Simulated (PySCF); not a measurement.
# C$_{4}$H$_{7}$N$_{3}$Si: excited-state calculation

System: C$_{4}$H$_{7}$N$_{3}$Si, SMILES [SiH3]Nc1ccnnc1.
Method: TDDFT PBE0/def2-SVPD, vertical, gas phase, core orbitals frozen in the response (PySCF 2.14.0).

The geometry comes from this level: GFN2-xTB.

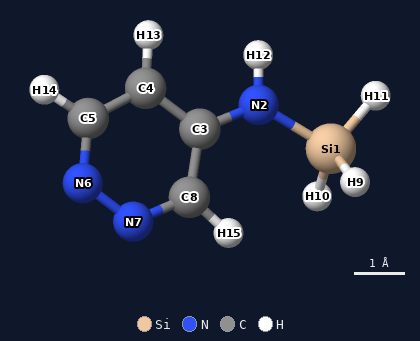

Fig. 1: The input geometry (ball-and-stick view, seen at a tilt; atoms are numbered from 1 in the order of the input). Bond lengths as drawn: C–C 1.39 to 1.41 Å, C–H 1.08 Å, C–N 1.31 to 1.36 Å, H–N 1.01 Å, H–Si 1.46 Å, N–N 1.30 Å and N–Si 1.74 Å.

Input:
```
{"job": {"kind": "uv", "xc": "PBE0", "basis": "def2-SVPD", "nstates": 6, "ntriplets": 2}, "charge": 0, "multiplicity": 1}
Si    -2.557159    -0.054230     0.072354
N     -0.966875    -0.753865    -0.047428
C      0.236048    -0.161119     0.194009
C      1.446021    -0.844000     0.071178
C      2.608873    -0.137828     0.339247
N      2.620385     1.133047     0.699758
N      1.495338     1.777396     0.817638
C      0.348823     1.186931     0.584244
H     -2.787920     0.389697     1.446646
H     -2.669959     1.060898    -0.868071
H     -3.416251    -1.175657    -0.296797
H     -0.880604    -1.721377    -0.324355
H      1.471187    -1.885125    -0.220908
H      3.579724    -0.607520     0.262969
H     -0.532045     1.800740     0.708017
```

The first line tells a small driver script what to run in PySCF; the rest is the geometry in Å.

Hardware: 1 CPU thread, shared host.

Command:
```bash
OMP_NUM_THREADS=1 python <driver script> task.json out
```

The program's output:
```
coarse grid: 13496 points
cycle   1  E = -609.4543995159  dE =  1.343e+00  |g| = 3.573e-01  |ddm| = 7.555e+00
cycle   2  E = -609.4533786734  dE =  1.021e-03  |g| = 3.816e-01  |ddm| = 3.212e+00
cycle   3  E = -609.4844994722  dE = -3.112e-02  |g| = 1.344e-01  |ddm| = 2.027e+00
cycle   4  E = -609.4881976841  dE = -3.698e-03  |g| = 4.918e-02  |ddm| = 4.271e-01
cycle   5  E = -609.4887662287  dE = -5.685e-04  |g| = 1.128e-02  |ddm| = 1.541e-01
cycle   6  E = -609.4887944836  dE = -2.825e-05  |g| = 4.923e-03  |ddm| = 4.530e-02
cycle   7  E = -609.4888004961  dE = -6.013e-06  |g| = 6.348e-04  |ddm| = 1.369e-02
final grid: 127344 points
cycle   8  E = -609.5590682664  dE = -3.208e-05  |g| = 6.055e-03  |ddm| = 1.619e-01
cycle   9  E = -609.5590647979  dE =  3.469e-06  |g| = 7.346e-03  |ddm| = 5.754e-02
cycle  10  E = -609.5590772637  dE = -1.247e-05  |g| = 1.392e-03  |ddm| = 3.115e-02
cycle  11  E = -609.5590777233  dE = -4.596e-07  |g| = 2.951e-04  |ddm| = 3.393e-03
cycle  12  E = -609.5590777401  dE = -1.681e-08  |g| = 1.497e-04  |ddm| = 1.376e-03
cycle  13  E = -609.5590777455  dE = -5.430e-09  |g| = 3.010e-05  |ddm| = 4.594e-04
cycle  14  E = -609.5590777457  dE = -1.791e-10  |g| = 1.538e-05  |ddm| = 1.040e-04
```

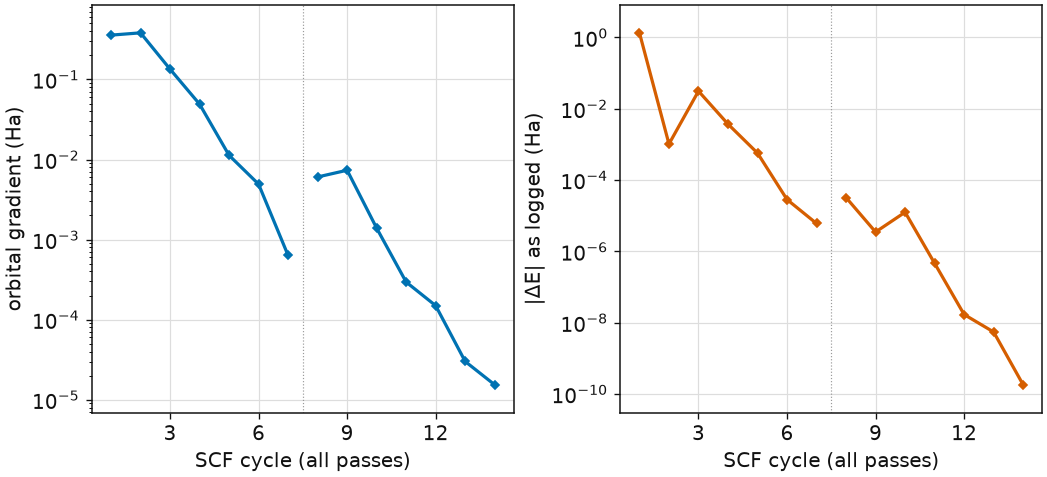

Fig. 2: Convergence of the self-consistent field: orbital gradient and size of the energy change against the SCF cycle. The dotted line marks the change from a coarse to the final integration grid. The first 7 cycles use a coarse grid, the final grid takes over at cycle 8, and the field converges after 14 cycles in all.

```
converged SCF energy = -609.5590777457

Static polarisability (au): isotropic 94.131, principal 61.422 92.053 128.918

Singlet excitations
state   eV       nm        f      main configurations
  1   3.6247    342.1   0.00284   H->L 0.99
  2   4.1699    297.3   0.00084   H->L+1 0.99
  3   5.0279    246.6   0.06069   H-1->L 0.84, H-1->L+1 0.09
  4   5.4636    226.9   0.00298   H->L+2 0.93
  5   5.6825    218.2   0.23360   H-1->L+1 0.70, H-2->L 0.11, H-1->L 0.10
  6   5.6997    217.5   0.00092   H-1->L+2 0.98

Triplet excitations (Tamm-Dancoff, eV): 2.8844 3.7499
```

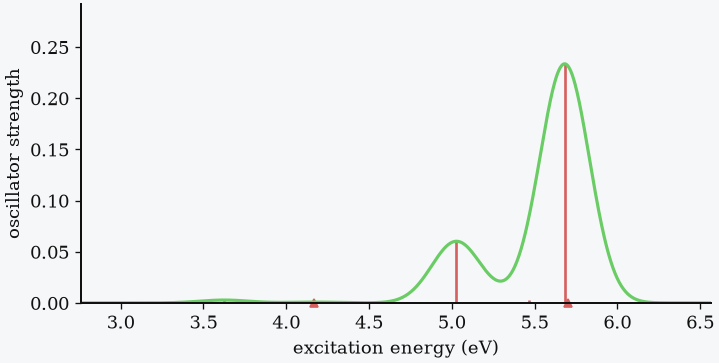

Fig. 3: Computed excitations as sticks (degenerate states added up, dark ones marked on the axis), with a Gaussian envelope of 0.35 eV full width at half maximum, scaled to the tallest. Of the 6 states the lowest lies at 3.62 eV (f = 0.003); the strongest line is at 5.68 eV, or 218 nm (f = 0.234).

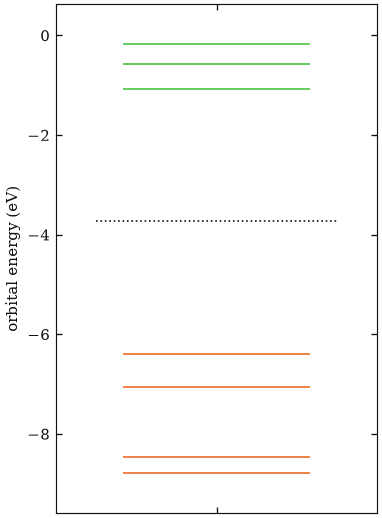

Fig. 4: Orbital energies near the frontier; the dotted line parts filled from empty levels, and levels within 0.02 eV of each other stand side by side. Highest filled −6.39 eV, lowest empty −1.08 eV, 5.31 eV apart.

Key numbers:

```tsv
quantity	value
outcome	converged
total energy	−609.559078 hartree
HOMO	−6.39 eV
LUMO	−1.08 eV
dipole moment	5.72 D
mean polarisability	94.13 a.u.
lowest singlet excitation	3.62 eV
wall time	29 s
peak memory	0.87 GiB
```

Hardware used: one thread of AMD EPYC 7B13. The machine was shared with other jobs.
